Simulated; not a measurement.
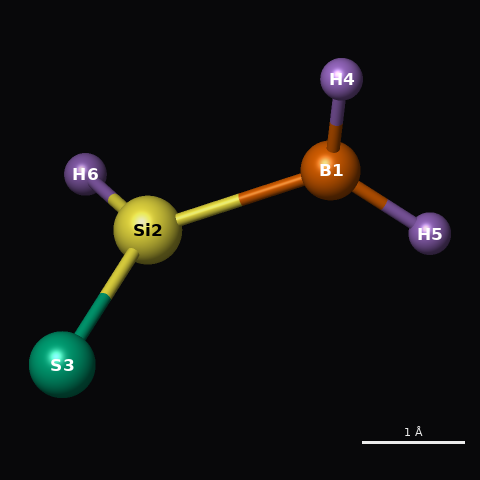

The view is orthographic, and the bar gives the scale. The computed structure is the end point of a PBE0-D4/def2-TZVP optimisation. No frequency run is at hand to confirm it as a minimum.

Give an XYZ file in the frame of the picture: x to the right, y up, z towards the viewer, origin at the mean of the atomic positions.

```xyz
6
BH3SSi
B    0.96   0.38   0.24
Si  -0.83  -0.21  -0.37
S   -1.67  -1.53   0.80
H    1.07   1.27   1.02
H    1.93  -0.24  -0.07
H   -1.45   0.34  -1.62
```

Run time: the PBE0-D4/def2-TZVP relaxation behind this (6 atoms in its input) took 40 s of wall time on 2 threads of Arm Neoverse V2. The host was shared, so the time is rough. The program was a development build.
